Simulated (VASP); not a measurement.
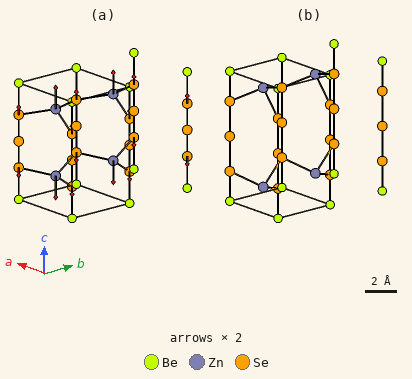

The structure of solid BeZn2Se3 (a generated structure, set up in P-6m2) before (left) and after (right) a relaxation, at one scale. The red arrows give the displacements (the part carried along by the change of the cell is left out), 2 times their true length.

Style: ball-and-stick. Shown: the cell of the calculation, repeated 1 × 2 × 1 with one cell outlined, from a free direction.

The run lets cell and atoms move.

Theory: VASP, Kohn-Sham DFT of a periodic cell, PBE, VASP PAW PBE potentials, recommended.

Input
```
PREC = Normal ; ENCUT = 520
EDIFF = 1E-4 ; ISMEAR = 0
SIGMA = 0.15 ; LREAL = F
LASPH = T ; NELM = 60
ALGO = Fast ; ISIF = 3
LWAVE = F ; LCHARG = F
GGA = PE ; IBRION = 2
NSW = 24 ; EDIFFG = -0.08
```

Launched with:
```bash
cat potpaw_PBE.64/Be/POTCAR potpaw_PBE.64/Zn/POTCAR potpaw_PBE.64/Se/POTCAR > POTCAR
mpirun -np 1 vasp_std > vasp.out
```

> Describe what moved and what it gained.

The relaxation stopped without meeting its thresholds, so the last structure isn't shown to be converged. The energy falls by 827 meV per atom in 23 geometry steps. The largest force component goes from 8.5 to 0.4 eV/Å. Pressure: 11.99 GPa at the start and −0.04 GPa at the end. The largest moves relative to the cell, 0.97 Å, are those of Zn atoms. Largest moves by element: Zn 0.97 Å, Se 0.43 Å. Be stays in place. The volume changes by −8.5 %, with a = b 4.277 → 3.871 Å (−9.5 %), c 9.168 → 10.234 Å (+11.6 %). Some distances before and after: Zn–Zn 3.909 → 2.416 Å, Se–Se 2.079 → 2.755 Å, Be–Se 2.505 → 2.362 Å, Se–Zn 2.530 → 2.516 Å. New near contacts form, among them: Zn–Zn (3.91 → 2.42 Å). Bond angles that change, for instance: Se–Zn–Se 115.4° → 100.6°, Zn–Se–Zn 115.4° → 100.6°, Zn–Se–Se 102.6° → 117.3°. The space group stays P-6m2 (No. 187).

The PBE cell relaxation behind this (6 atoms in its input) lasted 4.2 min of wall time on one MPI rank of Intel Xeon Platinum 8488C (Sapphire Rapids). The host was shared, so the time is rough.
